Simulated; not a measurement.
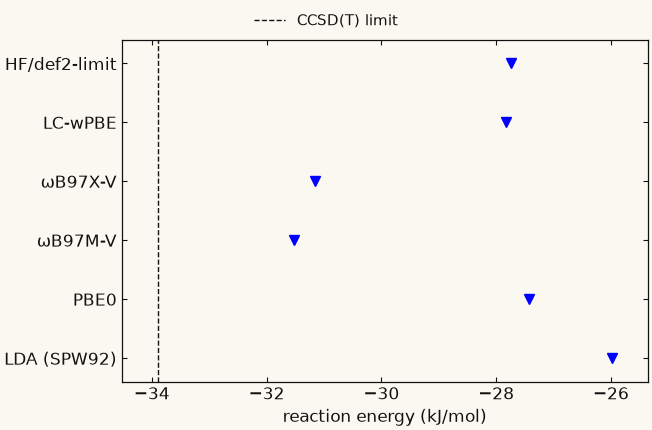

Electronic reaction energy of GaBH₄O (B[O][GaH2]) + SiH₃SOCl (O[SiH](S)Cl) → GaSiH₄SOCl (S[SiH](Cl)[O][GaH2]) + BH₃O (BO) (SMILES in brackets) at several levels (functionals in def2-TZVPP unless a basis is named), isolated molecules at PBE0-D4 triple-zeta geometries, minima by their frequencies, no zero-point or thermal terms. The line is frozen-core CCSD(T) at the basis limit (MP2 extrapolated from triple and quadruple zeta, plus CCSD(T) less MP2 in a smaller set). No dispersion term is added to LC-wPBE and PBE0.

Question: Which level comes closest to the line (CCSD(T) limit), and which misses most?

Answer: Closest ωB97M-V (−31.5 kJ/mol), against −33.9 kJ/mol; farthest LDA (SPW92) (−26.0 kJ/mol).

Question: What range do the values span, the line included?

Answer: From −33.9 kJ/mol (CCSD(T) limit) to −26.0 kJ/mol (LDA (SPW92)).

Known limits of this run: no scalar relativity up to krypton; outer-core shells are correlated without core-valence functions, which makes the correlated values less sure; one conformer of each flexible molecule.
